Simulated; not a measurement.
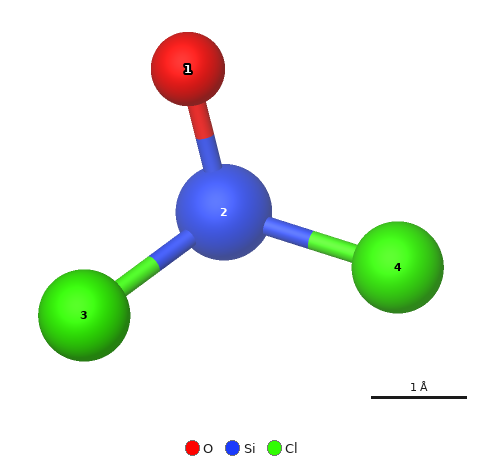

Fig. 1: The input geometry (ball-and-stick view, seen on its broad side; atoms are numbered from 1 in the order of the input).

**SiCl2O: geometry relaxation**

System: SiCl2O.
Method: PBE0/def2-SVP, RKS.

Figures and captions count atoms from 1; the log counts them from 0 in places.

What the program printed
```
The last accepted step is kept in runs//last_step.txt (removed where the run ends without a failure and the disk answers)
Functional definition: PBE0
  name "PBE0"
  parameter a = 0.25
  parameter kappa = 0.804
  parameter beta = 0.06672455060314922
  exchange = (1 - a)*pbe_x(kappa = kappa, mu = beta*pi^2/3) + a*exact_x
  correlation = pbe_c(beta = beta)
657 factors; integrals over basis functions are off by at most 2.9e-4 eV
mean field evaluation 1: about -34935.7633 eV, gradient 6.3e1 eV
mean field evaluation 2: about -34792.2884 eV, gradient 2.0e2 eV
mean field evaluation 4: about -34944.3618 eV, gradient 1.5e1 eV
mean field evaluation 8: about -34944.9287 eV, gradient 2.6e-1 eV
mean field evaluation 16: about -34944.9290 eV, gradient 6.6e-5 eV
mean field -34944.92897536 eV, -1284.2024533209 hartree, gradient 6.6e-5 eV, S^2 0.000000; 0 other end points of the search recorded, 0 dependent functions left out
the calculation of the forces begins
reference -34944.92899275 eV, -1284.2024539599 hartree; 28, 28 occupied and 40, 40 virtual orbitals, 657 factors
relax step   1: F+E_penalty+E_count = -34944.92897536 eV  Δ(F+E_penalty+E_count) = +0.000e0 eV  max|allowed force component| = 4.404e0 eV/Å  Δτ_max = 0.0000 Å  (28 SCF iters, accepted)
these checks for a lower state are left out or cut short: starts, cluster_reference, orbital_swaps, neighbouring_geometries, increment
657 factors; integrals over basis functions are off by at most 3.2e-4 eV
mean field -34945.89997245 eV, -1284.2381368057 hartree, gradient 1.8e-5 eV, S^2 0.000000; 0 other end points of the search recorded, 0 dependent functions left out
the calculation of the forces begins
reference -34945.89999012 eV, -1284.2381374552 hartree; 28, 28 occupied and 40, 40 virtual orbitals, 657 factors
relax step   2: F+E_penalty+E_count = -34945.89997245 eV  Δ(F+E_penalty+E_count) = -9.710e-1 eV  max|allowed force component| = 3.342e0 eV/Å  Δτ_max = 0.1994 Å  (34 SCF iters, accepted)
these checks for a lower state are left out or cut short: starts, cluster_reference, orbital_swaps, neighbouring_geometries, increment
657 factors; integrals over basis functions are off by at most 2.3e-4 eV
mean field -34946.53853027 eV, -1284.2616033730 hartree, gradient 6.1e-5 eV, S^2 0.000000; 0 other end points of the search recorded, 0 dependent functions left out
the calculation of the forces begins
reference -34946.53854810 eV, -1284.2616040280 hartree; 28, 28 occupied and 40, 40 virtual orbitals, 657 factors
relax step   3: F+E_penalty+E_count = -34946.53853027 eV  Δ(F+E_penalty+E_count) = -6.386e-1 eV  max|allowed force component| = 9.049e-1 eV/Å  Δτ_max = 0.1998 Å  (28 SCF iters, accepted)
these checks for a lower state are left out or cut short: starts, cluster_reference, orbital_swaps, neighbouring_geometries, increment
657 factors; integrals over basis functions are off by at most 2.1e-4 eV
mean field evaluation 32: about -34946.4012 eV, gradient 8.4e0 eV
mean field -34946.62278630 eV, -1284.2646997250 hartree, gradient 6.8e-6 eV, S^2 0.000000; 0 other end points of the search recorded, 0 dependent functions left out
the calculation of the forces begins
reference -34946.62280400 eV, -1284.2647003754 hartree; 28, 28 occupied and 40, 40 virtual orbitals, 657 factors
relax step   4: F+E_penalty+E_count = -34946.62278630 eV  Δ(F+E_penalty+E_count) = -8.426e-2 eV  max|allowed force component| = 6.995e-2 eV/Å  Δτ_max = 0.1156 Å  (28 SCF iters, accepted)
these checks for a lower state are left out or cut short: starts, cluster_reference, orbital_swaps, neighbouring_geometries, increment
657 factors; integrals over basis functions are off by at most 2.1e-4 eV
mean field -34946.62310758 eV, -1284.2647115318 hartree, gradient 8.2e-5 eV, S^2 0.000000; 0 other end points of the search recorded, 0 dependent functions left out
the calculation of the forces begins
reference -34946.62312528 eV, -1284.2647121821 hartree; 28, 28 occupied and 40, 40 virtual orbitals, 657 factors
relax step   5: F+E_penalty+E_count = -34946.62310758 eV  Δ(F+E_penalty+E_count) = -3.213e-4 eV  max|allowed force component| = 4.625e-2 eV/Å  Δτ_max = 0.0030 Å  (19 SCF iters, accepted)
these checks for a lower state are left out or cut short: starts, cluster_reference, orbital_swaps, neighbouring_geometries, increment
657 factors; integrals over basis functions are off by at most 2.1e-4 eV
mean field -34946.62334241 eV, -1284.2647201615 hartree, gradient 1.5e-5 eV, S^2 0.000000; 0 other end points of the search recorded, 0 dependent functions left out
the calculation of the forces begins
reference -34946.62336009 eV, -1284.2647208113 hartree; 28, 28 occupied and 40, 40 virtual orbitals, 657 factors
relax step   6: F+E_penalty+E_count = -34946.62334241 eV  Δ(F+E_penalty+E_count) = -2.348e-4 eV  max|allowed force component| = 2.584e-3 eV/Å  Δτ_max = 0.0061 Å  (22 SCF iters, accepted)
657 factors; integrals over basis functions are off by at most 2.1e-4 eV
mean field evaluation 64: about -34946.6233 eV, gradient 4.4e-5 eV
```

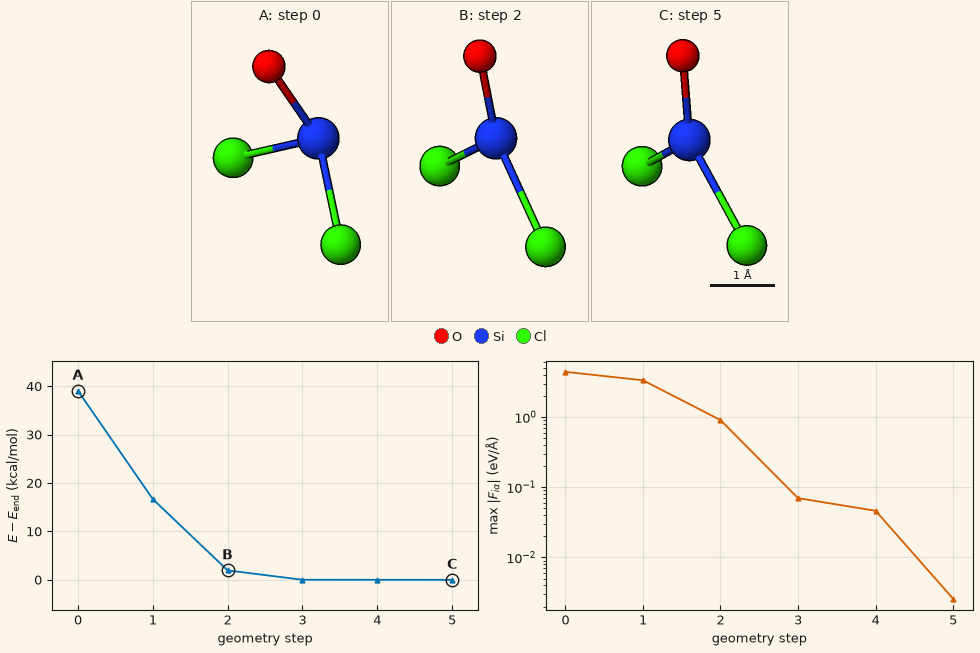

Fig. 2: Frames of the relaxation (ball-and-stick view, seen at a tilt) above the curves, on which the letters mark them (the first geometry is step 0 here and step 1 in the log).

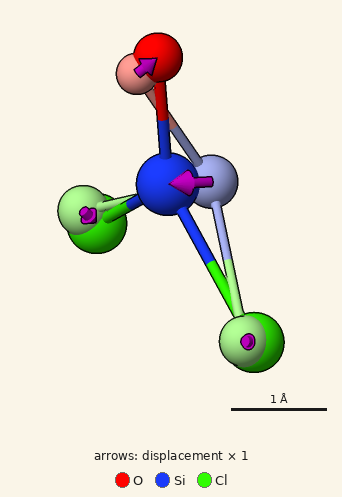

Fig. 3: Start (faint) and end (solid) with the displacements as pink arrows, at true length (ball-and-stick view, seen at a tilt). The two geometries are laid on each other by the best rigid fit. The largest move after the best rigid fit is that of Si2, 0.51 Å. By element the largest moves are Si 0.51 Å, O 0.28 Å, Cl 0.24 Å. Among the contacts that change: O1–Si2 1.645 → 1.521 Å. Among the angles that change: O1–Si2–Cl3 100.7° → 126.0°, O1–Si2–Cl4 111.8° → 126.0°, Cl3–Si2–Cl4 111.9° → 108.0°. The energy falls by 39.1 kcal/mol in 5 geometry steps. The largest force component goes from 4.4 to 0.0026 eV/Å. (Atoms are counted from 1 in the order of the input.)

```
mean field -34946.62334241 eV, -1284.2647201615 hartree, gradient 1.5e-5 eV, S^2 0.000000; 1 other end points of the search recorded, 0 dependent functions left out
the calculation of the forces begins
reference -34946.62336009 eV, -1284.2647208113 hartree; 28, 28 occupied and 40, 40 virtual orbitals, 657 factors
Total energy: -34946.62336009 eV, -1284.2647208113 hartree
Atom 0 at     0.711383    -0.973757     1.288549 Å, force    -0.000514     0.001189    -0.002584 eV/Å
Atom 1 at     0.435427    -0.323755    -0.058512 Å, force     0.000296     0.001288    -0.000628 eV/Å
Atom 2 at    -0.680840    -1.109721    -1.550850 Å, force     0.000195    -0.000883     0.001380 eV/Å
Atom 3 at     1.120430     1.478033    -0.671187 Å, force     0.000023    -0.001594     0.001832 eV/Å
Dipole moment:    -0.105857     0.249268    -0.516671 e Å
```

Trajectory as extended XYZ (Å, eV, eV/Å), 6 frames, from step=1 to step=6
```
4
Properties=species:S:1:pos:R:3:forces:R:3 step=1 energy=-34944.92898
O     0.8150   -1.0708    1.0393   -2.3907   3.0567  -0.8358
Si    0.0386   -0.0188    0.0410    4.0433  -4.4036   2.0097
Cl   -0.5428   -1.2655   -1.4387   -1.1688   0.4214  -0.9736
Cl    1.2756    1.4259   -0.6336   -0.4839   0.9255  -0.2003
4
Properties=species:S:1:pos:R:3:forces:R:3 step=2 energy=-34945.89997
O     0.7914   -1.0466    1.1808   -1.9045   2.5798  -2.1598
Si    0.1909   -0.1357   -0.0128    2.9574  -3.3415   2.1372
Cl   -0.6387   -1.2446   -1.5184   -0.3311   0.7586   0.0253
Cl    1.2428    1.4977   -0.6416   -0.7218   0.0032  -0.0027
4
Properties=species:S:1:pos:R:3:forces:R:3 step=3 energy=-34946.53853
O     0.7497   -1.0066    1.2682   -0.5141   0.6449  -0.5804
Si    0.3429   -0.2654   -0.0174    0.9049  -0.7481   0.1372
Cl   -0.6622   -1.1395   -1.5599   -0.0497   0.2850   0.2648
Cl    1.1560    1.4823   -0.6830   -0.3412  -0.1818   0.1784
4
Properties=species:S:1:pos:R:3:forces:R:3 step=4 energy=-34946.62279
O     0.7113   -0.9731    1.2855   -0.0074   0.0162  -0.0238
Si    0.4340   -0.3216   -0.0611    0.0070  -0.0020  -0.0073
Cl   -0.6846   -1.1179   -1.5500    0.0429   0.0558   0.0348
Cl    1.1258    1.4834   -0.6663   -0.0426  -0.0699  -0.0037
4
Properties=species:S:1:pos:R:3:forces:R:3 step=5 energy=-34946.62311
O     0.7111   -0.9731    1.2864   -0.0015   0.0037  -0.0037
Si    0.4347   -0.3225   -0.0604    0.0010   0.0066  -0.0143
Cl   -0.6834   -1.1152   -1.5502    0.0281   0.0359   0.0213
Cl    1.1240    1.4816   -0.6677   -0.0276  -0.0463  -0.0033
4
Properties=species:S:1:pos:R:3:forces:R:3 step=6 energy=-34946.62334
O     0.7114   -0.9738    1.2885   -0.0005   0.0012  -0.0026
Si    0.4354   -0.3238   -0.0585    0.0003   0.0013  -0.0006
Cl   -0.6808   -1.1097   -1.5509    0.0002  -0.0009   0.0014
Cl    1.1204    1.4780   -0.6712    0.0000  -0.0016   0.0018
```

This output came from the following input.

The input
```yaml
basis:
  gaussian:
    orbitals: def2-SVP
crystal:
  periodic: [false, false, false]
  atoms:
    - symbol: O
      position_ang: [0.815000, -1.070800, 1.039300]
    - symbol: Si
      position_ang: [0.038600, -0.018800, 0.041000]
    - symbol: Cl
      position_ang: [-0.542800, -1.265500, -1.438700]
    - symbol: Cl
      position_ang: [1.275600, 1.425900, -0.633600]
hamiltonian:
  xc: pbe0
relax: {}
```

Launched with:
```bash
dft run molecule.yaml --threads 1 --pin off --max-ram 3480MiB --events-out events.jsonl --progress --plain --runs-dir runs
```

Results in brief

```json
{"quantity": "outcome", "value": "converged"}
{"quantity": "total energy", "value": "−1284.264721 hartree"}
{"quantity": "basis functions", "value": "68"}
{"quantity": "largest force", "value": "0.003 eV/Å"}
{"quantity": "SCF solution under orbital rotations", "value": "stable"}
{"quantity": "dipole moment", "value": "2.80 D"}
{"quantity": "hardware", "value": "1 thread of Arm Neoverse V1, 24 GiB of memory available, shared host"}
{"quantity": "wall time", "value": "14 s"}
{"quantity": "peak memory", "value": "0.13 GiB"}
```
